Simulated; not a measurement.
# Decaying states in the gap of Sr2Li2PN

Aim: relax a made-up compound, Sr2Li2PN, and see how good a tunnel barrier it would be. It is built by putting N for part of the P in the SrLiP structure of space group P6_3/mmc, with the volume rescaled by atomic radii. The parent structure comes from the Materials Project.

Program: an electronic-structure code. Level of theory: r2SCAN DFT, plane waves, PAW files, in the first sound run; inputs show where later runs differ. Results are calculated unless marked as measured.

The structure was built from a prototype and need not be the compound's stable phase.

## 1. Starting point

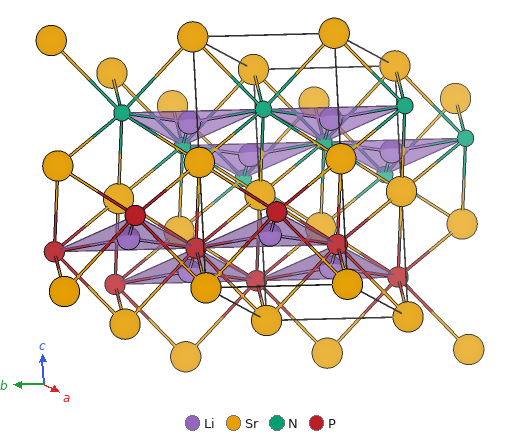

Start, viewed from a free direction; lithium purple, strontium orange, nitrogen teal, phosphorus red. 2×2×1 cells are drawn. Some periodic images of atoms are drawn too.

## 2. Relaxing the new crystal

The substituted atoms don't fit the parent's cell, so cell and atoms relax together. A small smearing keeps the run stable in case the gap closes on the way.

input.yaml

```yaml
crystal:
  lattice:
    - [4.2858075916, 0.0, 0.0]
    - [-2.1429037958, 3.71161825, 0.0]
    - [0.0, 0.0, 7.8840022924]
  atoms:
    - { symbol: Li, position: [0.3333333333, 0.6666666667, 0.25] }
    - { symbol: Li, position: [0.6666666667, 0.3333333333, 0.75] }
    - { symbol: Sr, position: [0.0, 0.0, 0.0] }
    - { symbol: Sr, position: [0.0, 0.0, 0.5] }
    - { symbol: "N", position: [0.3333333333, 0.6666666667, 0.75] }
    - { symbol: P, position: [0.6666666667, 0.3333333333, 0.25] }
kpoints:
  mp_grid: { grid: [6, 6, 4] }
scf:
  occupations: { method: gaussian, width: 0.03 }
hamiltonian:
  xc: r2scan
output:
  forces: true
  stress: true
relax:
  f_tol: 0.02
  max_steps: 60
  cell: {}
```

Command:

```console
$ dft run input.yaml --threads 2 --pin off --max-ram 4096MiB --backend cpu --events-out ev --progress --plain --runs-dir out
```

Numbers of over 12 decimals in the logs are rounded to 6 here.

The program printed:

```text
Engine: dft, x86_64-unknown-linux-gnu
Pseudopotentials: kind: paw
Pseudopotential: Li, paw, valence charge 3, recommended cutoff 500 eV (meta_gga), Li.paw
Pseudopotential: Sr, paw, valence charge 10, recommended cutoff 500 eV (meta_gga), Sr.paw
Pseudopotential: N, paw, valence charge 5, recommended cutoff 500 eV (meta_gga), N.paw
Pseudopotential: P, paw, valence charge 5, recommended cutoff 500 eV (meta_gga), P.paw
Functional definition: r2SCAN
  parameter k0 = 0.174
  parameter k1 = 0.065
  parameter a1 = 4.9479
  exchange = r2scan_x(k0 = k0, k1 = k1, a1 = a1)
  correlation = r2scan_c
Crystal: 6 atoms, lattice volume = 125.413 Å³
Basis set: ecut = 500 eV, 3179 PW (Γ), exchange–correlation on 128×128×240 points (64 copies of the dense FFT grid, shifted against one another)
Bands: 24, of which v1, the nominal top of the filled ones, is band 18 counted from 1 (17 counted from 0)
Symmetry: 12 space group operations
Space group: P-6m2 (ITA 187), of the structure as read, at distance tolerance 5.0e-5 Å
k-points: 21 of 144 (time reversal used)
Non-local potential: Li, projectors of the file, l = 0: 3, l = 1: 2, l = 2: 1
Non-local potential: Sr, projectors of the file, l = 0: 3, l = 1: 2, l = 2: 2
Non-local potential: N, projectors of the file, l = 0: 2, l = 1: 2, l = 2: 1
Non-local potential: P, projectors of the file, l = 0: 2, l = 1: 2, l = 2: 2
PAW form: soft (Blöchl's): semilocal exchange-correlation on the pseudo side does not see the compensation charge
PAW frozen core: Sr, regenerated for the run's functional (the file was generated under x = pbe(κ = 0.804, μ = 0.219515), c = pbe(β = 0.066725))
PAW frozen core: N, regenerated for the run's functional (the file was generated under x = pbe(κ = 0.804, μ = 0.219515), c = pbe(β = 0.066725))
PAW frozen core: P, regenerated for the run's functional (the file was generated under x = pbe(κ = 0.804, μ = 0.219515), c = pbe(β = 0.066725))
PAW one-centre angular grid: Li, 302 points (default); XC on 327 of its mesh's 2665 points in the sphere
PAW one-centre angular grid: Sr, 302 points (default); XC on 160 Gauss nodes
PAW one-centre angular grid: N, 302 points (default); XC on 160 Gauss nodes
PAW one-centre angular grid: P, 302 points (default); XC on 160 Gauss nodes
Initial density: superposition of atomic densities (neutral atoms: chi_scale 0, normalization atom), corrected by the library's trained network
Initial wavefunctions: pseudopotential atomic-orbital guess
Functional: x = r2scan, c = r2scan; τ floored in thin density (d = 2e-4 eV/Å³)
SCF iter   1: F=—  HF=-8668.220236 eV  |F-HF|=—  |Δ(HF+E_count)|=         —  Δρ=6.31e-3  dr2=9.63e-2  dr2_τ=3.83e-2  ethr=1.77e-3  ⟨swp⟩=11.4  Hψ=3541  notcnv=0
preconditioner: auto → Resta (q_TF=auto, 2.216 Å⁻¹)  ε∞=4.3  [insulator: Δε(μ)=1.320 eV  Ē_g=7.341 eV  σ=0.030 eV  W_gap=1.00  n_scr=22 (ndim 8)  ℏωp=13.3 eV  f_vac=0.000  D(μ)=0.00/eV (n_scr^D=0)  ε∞_Penn≈4.3]
SCF iter   2: F=—  HF=-8668.377829 eV  |F-HF|=—  |Δ(HF+E_count)|=   1.58e-1  Δρ=4.81e-3  dr2=2.46e-2  dr2_τ=4.32e-3  ethr=2.68e-4  ⟨swp⟩=4.2  Hψ=1280  notcnv=0  defer=32
SCF iter   3: F=—  HF=-8668.376368 eV  |F-HF|=—  |Δ(HF+E_count)|=   1.46e-3  Δρ=2.13e-3  dr2=9.99e-3  dr2_τ=5.91e-4  ethr=6.83e-5  ⟨swp⟩=2.8  Hψ=765  notcnv=0  defer=11
automatic band count: iteration 3 solves 23 bands in place of 24: the levels show a gap, and the empty bands left out lie too high to hold charge; the band table lists the bands solved (type scf.n_extra_bands for more)
SCF iter   4: F=—  HF=-8668.375473 eV  |F-HF|=—  |Δ(HF+E_count)|=   8.95e-4  Δρ=8.66e-4  dr2=1.41e-3  dr2_τ=9.65e-5  ethr=2.78e-5  ⟨swp⟩=3.6  Hψ=922  notcnv=0  defer=11
SCF iter   5: F=—  HF=-8668.375343 eV  |F-HF|=—  |Δ(HF+E_count)|=   1.30e-4  Δρ=2.32e-4  dr2=1.34e-4  dr2_τ=1.82e-5  ethr=3.91e-6  ⟨swp⟩=2.0  Hψ=641  notcnv=0  defer=11
SCF iter   6: F=—  HF=-8668.375344 eV  |F-HF|=—  |Δ(HF+E_count)|=   8.93e-7  Δρ=1.20e-4  dr2=3.63e-5  dr2_τ=8.88e-7  ethr=3.71e-7  ⟨swp⟩=1.9  Hψ=560  notcnv=0  defer=11
SCF iter   7: F=—  HF=-8668.375340 eV  |F-HF|=—  |Δ(HF+E_count)|=   3.74e-6  Δρ=3.43e-5  dr2=2.85e-6  dr2_τ=5.45e-8  ethr=1.01e-7  ⟨swp⟩=2.0  Hψ=575  notcnv=0  defer=11
SCF iter   8: F=-8668.375339 eV  HF=-8668.375340 eV  |F-HF|=2.69e-8  |Δ(HF+E_count)|=   3.20e-7  Δρ=5.14e-6  dr2=4.56e-8  dr2_τ=2.12e-9  ethr=2.78e-10  ⟨swp⟩=4.9  Hψ=2328  notcnv=0
SCF 1 converged in 8 iterations: F = -8668.375339 eV  dr2 = 4.56e-8
  greatest PAW one-centre occupation: 0.999 electrons in one spin orbital (limit 2), on the Li atom at site 0 (counted from 0), in its partial waves of l = 0
relax step   1: F+E_penalty+E_count = -8668.37533947 eV  Δ(F+E_penalty+E_count) = +0.000e0 eV  max|allowed force component| = 1.207e0 eV/Å  Δτ_max = 0.0000 Å  P = -4.673 GPa  Ω = 125.413 Å³  (8 SCF iters, dr2 threshold 1.00e-7 eV, accepted)
Crystal: 6 atoms, lattice volume = 117.393 Å³
Basis set: ecut = 500 eV, 2975 PW (Γ), exchange–correlation on 128×128×240 points (64 copies of the dense FFT grid, shifted against one another)
Initial density: handed on by an earlier stage of this run
Initial wavefunctions: those handed on with the density
iter 1 solved again at ethr=2.57e-4 eV; its pass at ethr=3.10e-3 eV (dr2=9.26e-2 eV) is discarded
SCF iter   1: F=—  HF=-8668.806656 eV  |F-HF|=—  |Δ(HF+E_count)|=         —  Δρ=9.18e-3  dr2=1.02e-1  dr2_τ=2.47e0  ethr=2.57e-4  ⟨swp⟩=1.9  Hψ=3329  notcnv=0
automatic band count: iteration 1 solves 21 bands in place of 24: the levels show a gap, and the empty bands left out lie too high to hold charge; the band table lists the bands solved (type scf.n_extra_bands for more)
preconditioner: auto → Resta (q_TF=auto, 2.240 Å⁻¹)  ε∞=3.1  [insulator: Δε(μ)=1.169 eV  Ē_g=12.414 eV  σ=0.030 eV  W_gap=1.00  n_scr=22 (ndim 8)  ℏωp=18.1 eV  f_vac=0.000  D(μ)=0.00/eV (n_scr^D=0)  ε∞_Penn≈3.1]
SCF iter   2: F=—  HF=-8668.754075 eV  |F-HF|=—  |Δ(HF+E_count)|=   5.26e-2  Δρ=5.41e-3  dr2=3.06e-2  dr2_τ=3.19e-3  ethr=2.57e-4  ⟨swp⟩=4.7  Hψ=992  notcnv=0
SCF iter   3: F=—  HF=-8668.756337 eV  |F-HF|=—  |Δ(HF+E_count)|=   2.26e-3  Δρ=3.44e-3  dr2=1.29e-2  dr2_τ=2.18e-3  ethr=8.49e-5  ⟨swp⟩=3.1  Hψ=720  notcnv=0
SCF iter   4: F=—  HF=-8668.755338 eV  |F-HF|=—  |Δ(HF+E_count)|=   9.98e-4  Δρ=1.14e-3  dr2=1.17e-3  dr2_τ=1.28e-4  ethr=3.58e-5  ⟨swp⟩=2.2  Hψ=741  notcnv=0
SCF iter   5: F=—  HF=-8668.755817 eV  |F-HF|=—  |Δ(HF+E_count)|=   4.79e-4  Δρ=1.93e-4  dr2=3.99e-5  dr2_τ=3.00e-6  ethr=3.24e-6  ⟨swp⟩=2.6  Hψ=776  notcnv=0
[...]
Crystal: 6 atoms, lattice volume = 109.795 Å³
Basis set: ecut = 500 eV, 2771 PW (Γ), exchange–correlation on 128×128×240 points (64 copies of the dense FFT grid, shifted against one another)
iter 1 solved again at ethr=6.34e-5 eV; its pass at ethr=3.10e-3 eV (dr2=2.28e-2 eV) is discarded
SCF iter   1: F=—  HF=-8668.738129 eV  |F-HF|=—  |Δ(HF+E_count)|=         —  Δρ=3.18e-3  dr2=2.42e-2  dr2_τ=1.02e-1  ethr=6.34e-5  ⟨swp⟩=2.4  Hψ=3474  notcnv=0
automatic band count: iteration 1 solves 21 bands in place of 24: the levels show a gap, and the empty bands left out lie too high to hold charge; the band table lists the bands solved (type scf.n_extra_bands for more)
preconditioner: auto → Resta (q_TF=auto, 2.266 Å⁻¹)  ε∞=3.2  [insulator: Δε(μ)=1.252 eV  Ē_g=12.522 eV  σ=0.030 eV  W_gap=1.00  n_scr=22 (ndim 8)  ℏωp=18.8 eV  f_vac=0.000  D(μ)=0.00/eV (n_scr^D=0)  ε∞_Penn≈3.2]
SCF iter   2: F=—  HF=-8668.842165 eV  |F-HF|=—  |Δ(HF+E_count)|=   1.04e-1  Δρ=1.78e-3  dr2=6.16e-3  dr2_τ=1.46e-4  ethr=6.34e-5  ⟨swp⟩=3.0  Hψ=894  notcnv=0
SCF iter   3: F=—  HF=-8668.842181 eV  |F-HF|=—  |Δ(HF+E_count)|=   1.55e-5  Δρ=4.45e-4  dr2=3.17e-4  dr2_τ=2.16e-5  ethr=1.71e-5  ⟨swp⟩=2.4  Hψ=662  notcnv=0
SCF iter   4: F=—  HF=-8668.842439 eV  |F-HF|=—  |Δ(HF+E_count)|=   2.58e-4  Δρ=4.11e-4  dr2=2.43e-4  dr2_τ=2.66e-5  ethr=8.80e-7  ⟨swp⟩=2.1  Hψ=728  notcnv=0
SCF iter   5: F=—  HF=-8668.842412 eV  |F-HF|=—  |Δ(HF+E_count)|=   2.63e-5  Δρ=1.49e-4  dr2=2.84e-5  dr2_τ=3.13e-6  ethr=6.74e-7  ⟨swp⟩=2.0  Hψ=605  notcnv=0
SCF iter   6: F=—  HF=-8668.842415 eV  |F-HF|=—  |Δ(HF+E_count)|=   2.48e-6  Δρ=3.03e-5  dr2=7.41e-7  dr2_τ=1.17e-7  ethr=7.88e-8  ⟨swp⟩=2.0  Hψ=600  notcnv=0
SCF iter   7: F=-8668.842416 eV  HF=-8668.842416 eV  |F-HF|=5.42e-8  |Δ(HF+E_count)|=   6.29e-7  Δρ=9.77e-6  dr2=7.97e-8  dr2_τ=7.79e-9  ethr=1.67e-9  ⟨swp⟩=5.2  Hψ=1842  notcnv=0
SCF 3 converged in 7 iterations: F = -8668.842416 eV  dr2 = 7.97e-8
relax step   3: F+E_penalty+E_count = -8668.84241565 eV  Δ(F+E_penalty+E_count) = -8.656e-2 eV  max|allowed force component| = 5.051e-2 eV/Å  Δτ_max = 0.0261 Å  P = +0.435 GPa  Ω = 109.795 Å³  energy of the carried Pulay correction = +1.829e-3 eV  (7 SCF iters, dr2 threshold 6.00e-7 eV, accepted)
[...]
relax step   4: F+E_penalty+E_count = -8668.85252735 eV  Δ(F+E_penalty+E_count) = -1.011e-2 eV  max|allowed force component| = 9.350e-3 eV/Å  Δτ_max = 0.0072 Å  P = -0.114 GPa  Ω = 110.687 Å³  energy of the carried Pulay correction = +1.718e-3 eV  (6 SCF iters, dr2 threshold 6.00e-7 eV, accepted)
[...]
relax step   5: F+E_penalty+E_count = -8668.85266166 eV  Δ(F+E_penalty+E_count) = -1.343e-4 eV  max|allowed force component| = 2.791e-3 eV/Å  Δτ_max = 0.0015 Å  P = +0.002 GPa  Ω = 110.434 Å³  energy of the carried Pulay correction = +1.749e-3 eV  (5 SCF iters, dr2 threshold 4.67e-8 eV, accepted)
Basis set: ecut = 500 eV, 2807 PW (Γ), exchange–correlation on 120×120×240 points (64 copies of the dense FFT grid, shifted against one another)
Initial wavefunctions: pseudopotential atomic-orbital guess (no wavefunctions were taken with the density)
iter 1 solved again at ethr=5.78e-7 eV; its pass at ethr=3.10e-3 eV (dr2=2.08e-4 eV) is discarded
SCF iter   1: F=—  HF=-8668.850866 eV  |F-HF|=—  |Δ(HF+E_count)|=         —  Δρ=1.48e-4  dr2=2.27e-6  dr2_τ=1.59e-5  ethr=5.78e-7  ⟨swp⟩=4.0  Hψ=5071  notcnv=0
preconditioner: auto → Resta (q_TF=auto, 2.263 Å⁻¹)  ε∞=2.9  [insulator: Δε(μ)=1.359 eV  Ē_g=13.483 eV  σ=0.030 eV  W_gap=1.00  n_scr=22 (ndim 8)  ℏωp=18.7 eV  f_vac=0.000  D(μ)=0.00/eV (n_scr^D=0)  ε∞_Penn≈2.9]
SCF iter   2: F=—  HF=-8668.850883 eV  |F-HF|=—  |Δ(HF+E_count)|=   1.69e-5  Δρ=7.72e-5  dr2=6.68e-7  dr2_τ=1.12e-6  ethr=6.30e-9  ⟨swp⟩=2.0  Hψ=807  notcnv=0
SCF iter   3: F=—  HF=-8668.850886 eV  |F-HF|=—  |Δ(HF+E_count)|=   3.38e-6  Δρ=1.96e-5  dr2=5.85e-7  dr2_τ=6.50e-8  ethr=1.86e-9  ⟨swp⟩=2.0  Hψ=840  notcnv=0
SCF iter   4: F=—  HF=-8668.850886 eV  |F-HF|=—  |Δ(HF+E_count)|=   8.79e-8  Δρ=3.87e-6  dr2=1.13e-8  dr2_τ=1.70e-9  ethr=1.62e-9  ⟨swp⟩=2.0  Hψ=660  notcnv=0
SCF iter   5: F=—  HF=-8668.850886 eV  |F-HF|=—  |Δ(HF+E_count)|=   1.50e-9  Δρ=1.22e-6  dr2=1.91e-9  dr2_τ=6.29e-10  ethr=3.15e-11  ⟨swp⟩=2.1  Hψ=842  notcnv=0
SCF iter   6: F=—  HF=-8668.850886 eV  |F-HF|=—  |Δ(HF+E_count)|=  1.06e-10  Δρ=3.82e-7  dr2=1.72e-10  dr2_τ=1.51e-11  ethr=5.31e-12  ⟨swp⟩=2.0  Hψ=617  notcnv=0
SCF iter   7: F=-8668.850886 eV  HF=-8668.850886 eV  |F-HF|=7.28e-12  |Δ(HF+E_count)|=  3.64e-12  Δρ=6.50e-8  dr2=5.05e-12  dr2_τ=4.99e-13  ethr=1.00e-12  ⟨swp⟩=5.1  Hψ=1907  notcnv=0
SCF 6 converged in 7 iterations: F = -8668.850886 eV  dr2 = 5.05e-12
relax step   6: F+E_penalty+E_count = -8668.85088589 eV  Δ(F+E_penalty+E_count) = +1.776e-3 eV  max|allowed force component| = 2.811e-3 eV/Å  Δτ_max = 0.0000 Å  P = +0.002 GPa  Ω = 110.434 Å³  stress off target by 6.21e-3 GPa  SCF on the basis re-selected at this cell (its energy is not comparable with the rows above)  (7 SCF iters)
basis re-selected at this cell: Δ(F+E_penalty+E_count) = +1.776e-3 eV, ΔP = +0.000 GPa vs the last step (what re-selecting the basis moved, of the pressure what is left beyond the Pulay correction that the steps carried, after the strain that the cell walked since its last selection, with what the two solves' SCF thresholds leave and, on support functions, any second-order correction that the steps lacked; it is no measure of the basis error at this ecutwfc). The dense FFT grid was sized anew with the basis: this SCF ran on 30×30×60 points, the steps before it on 32×32×60, so part of this shift can come from that change (see relax.cell in the input reference). [rest of the remark cut]
SCF converged after 7 iterations
Free energy (F): -8668.850886 eV
Harris-Foulkes:  -8668.850886 eV  (|F-HF|=7.28e-12)
Internal energy: -8668.850886 eV  (E = F + TS)
E sigma→0 (E₀):  -8668.850886 eV
Fermi energy:    7.783200 eV
--- Per-component energies (eV) ---
  E_band       = -344.902972
  E_kinetic    = 735.359949
  E_local      = -1686.489954  (includes V_loc(G=0)·N_el)
  E_nonlocal   = 414.473412
  E_hartree    = 420.828395
  E_xc         = -468.285211
  E_vxc        = -537.499777  (∫ρ·V_xc dr)
  E_paw        = -6178.434613  (= ΣΔE_a)
  E_vpaw       = -140.789350  (= ΣTr[D̂ρ^β])
  E_aug_tail   = -0.000199  (compensation charges beyond the density's cutoff)
  E_vtau       = 28.386136  (kinetic-family band-sum trace: ∫τ·v_τ [+ j·A + Jᵃ·Aᵃ] dr)
  E_ewald      = -1905.890186
  E_core_change = -0.412480  (= ΣΔE_core)
  E_smearing   = -0.000000  (= −TS)
  E_closure    = 0.000000  (closes the sum)
  Σ components = -8668.850886   (vs F -8668.850886, Δ=0.00e0)
--- Forces (eV/Å), atoms counted from 1 ---
  atom   1  Li     0.00000000    -0.00000000     0.00000000
  atom   2  Li     0.00000000     0.00000000     0.00000000
  atom   3  Sr     0.00000000    -0.00000000     0.00281054
  atom   4  Sr     0.00000000    -0.00000000    -0.00281054
  atom   5  N      0.00000000     0.00000000     0.00000000
  atom   6  P     -0.00000000    -0.00000000     0.00000000
  max |Σ_I F_I| component: 1.20e-16 eV/Å
--- Stress (GPa, compression-positive) ---
        0.000513       0.000000       0.000000
        0.000000       0.000513       0.000000
        0.000000       0.000000       0.006211
  P = ⅓ Tr σ = 0.0024 GPa (0.024 kbar)
--- Relaxed structure (5 steps of the walk, 5 accepted, 1 SCFs on fresh bases) ---
  F+E_penalty+E_count = -8668.85088589 eV   max|allowed force component| = 2.811e-3 eV/Å   (the final SCF, on the basis selected at the relaxed cell)
  cell:  # Å, volume = 110.4338 Å³
    - [4.072450, 0, 0.0]
    - [-2.036225, 3.526845, 0.0]
    - [0.0, 0.0, 7.688826]
  atoms:
    - { symbol: Li, position: [0.333333, 0.666667, 0.25] }
    - { symbol: Li, position: [0.666667, 0.333333, 0.750000] }
    - { symbol: Sr, position: [0, 0, -0.020714] }
    - { symbol: Sr, position: [0, 0, 0.520714] }
    - { symbol: N, position: [0.333333, 0.666667, 0.750000] }
    - { symbol: P, position: [0.666667, 0.333333, 0.25] }
```

Run time: 26 s. Hardware: 2 threads of Intel Xeon Platinum 8488C (Sapphire Rapids), shared host; peak memory 0.69 GiB.

Step by step:

| step | energy less that of the first step (eV) | largest force component (eV/Å) | pressure (GPa) | volume (Å³) |
| --- | --- | --- | --- | --- |
| 1 | 0.0000 | 1.2069 | -4.67 | 125.41 |
| 2 | -0.3805 | 0.4193 | -3.24 | 117.39 |
| 3 | -0.4671 | 0.0505 | 0.43 | 109.80 |
| 4 | -0.4772 | 0.0094 | -0.11 | 110.69 |
| 5 | -0.4773 | 0.0028 | 0.00 | 110.43 |
| 6* | -0.4755 | 0.0028 | 0.00 | 110.43 |

Relaxation steps marked * repeat the geometry before them on a plane-wave basis chosen anew for their cell, so energy and pressure can jump there.

Forces are held to the 12 operations that the run works with; a distortion that breaks them can't arise in this run.

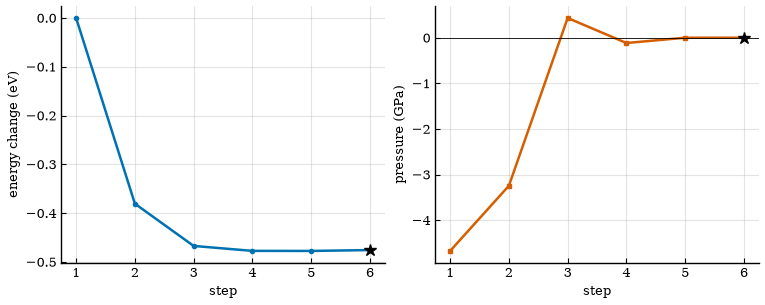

Energy and pressure along the relaxation. Stars mark steps on a basis chosen anew.

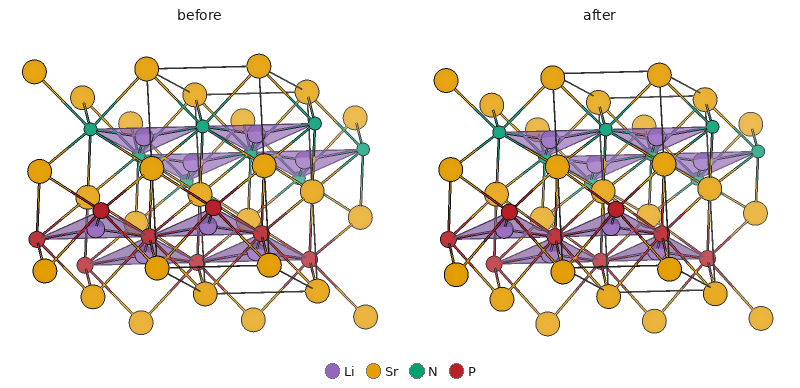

Before and after, at one scale.

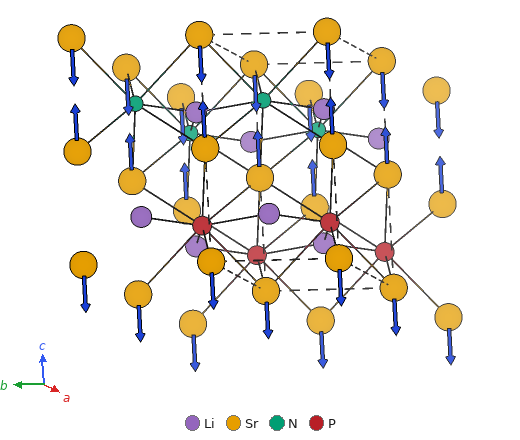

Displacements in the relaxation, exaggerated, measured against the changing cell; the longest in the cell stands for 0.16 Å. Bonds to atoms that aren't drawn are left out. 2×2×1 cells are drawn. Some periodic images of atoms are drawn too.

| conventional cell, symmetrised | before | after | change |
| --- | --- | --- | --- |
| a (Å) | 4.286 | 4.072 | -5.0 % |
| b (Å) | 4.286 | 4.072 | -5.0 % |
| c (Å) | 7.884 | 7.689 | -2.5 % |
| volume (Å³/atom) | 20.90 | 18.41 | -11.9 % |

The atoms that moved most (Å, as changes of fractional coordinates times the final cell):

| atom | dx | dy | dz | length |
| --- | --- | --- | --- | --- |
| Sr4 | 0.000 | 0.000 | 0.159 | 0.159 |
| Sr3 | 0.000 | 0.000 | -0.159 | 0.159 |

Final coordinates:

```xyz
6
Lattice="4.0725 0.0000 0.0000 -2.0362 3.5268 0.0000 0.0000 0.0000 7.6888" Properties=species:S:1:pos:R:3 pbc="T T T"
Li    0.0000    2.3512    1.9222
Li    2.0362    1.1756    5.7666
Sr    0.0000    0.0000   -0.1593
Sr    0.0000    0.0000    4.0037
N     0.0000    2.3512    5.7666
P     2.0362    1.1756    1.9222
```

Numbers from this step:

```yaml
free_energy: -8668.8509 eV
fermi_energy: 7.783 eV
pressure: 0.002412 GPa
```

The largest force component on a free atom ends at 0.0028 eV/Å.

[end of part 1 of 3]

[Logs are printed without paths, hosts, clocks, repeated set-up lines and the standing remarks that a program may print on its own settings, such as how far it seeks lower states.]

[Hosts, paths, dates, database ids (printed as entryN), source tags and the programs' standing remarks are cut or masked in the printed files.]
